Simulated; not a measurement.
For Kr⁺ in [Ar] 3d10 4s2 4p5, the spin moment of the 4p shell is fixed at a series of values. Computed with the in-house radial solver: scalar-relativistic Kohn-Sham, PBEsol, spin-polarised, spherical densities, point nucleus. Wanted, and plotted below: the energy and the exchange splitting.

The energy falls with the moment, to −0.212 eV at M = 1 μB, the largest moment run; with one electron or hole in the shell the exact energy would hardly depend on M, so most of the fall is the functional's fractional-spin error. A fit E = −I M²/4 gives an exchange integral I of about 0.85 eV, and the exchange splitting grows nearly in proportion to M, to 0.850 eV (0.85 eV per μB).

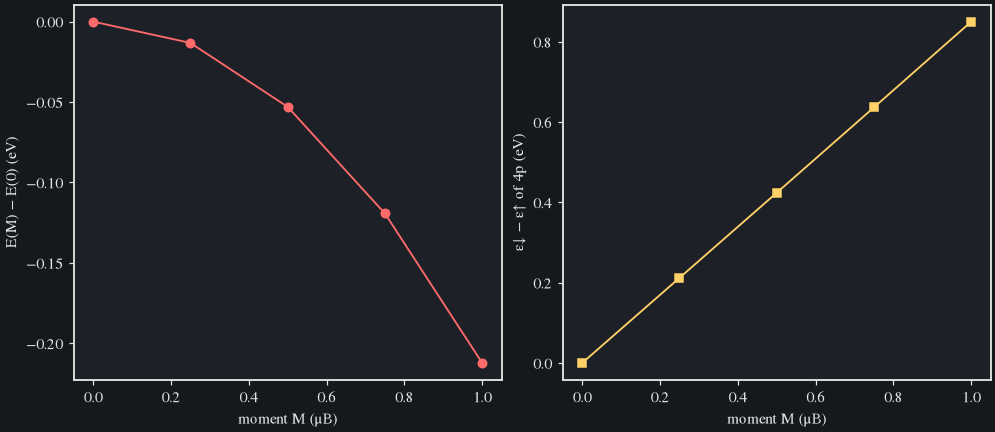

Time and hardware: 5 timed runs behind this needed 0.17 to 0.18 s of wall time each (median 0.17 s), on one thread (processor not recorded).
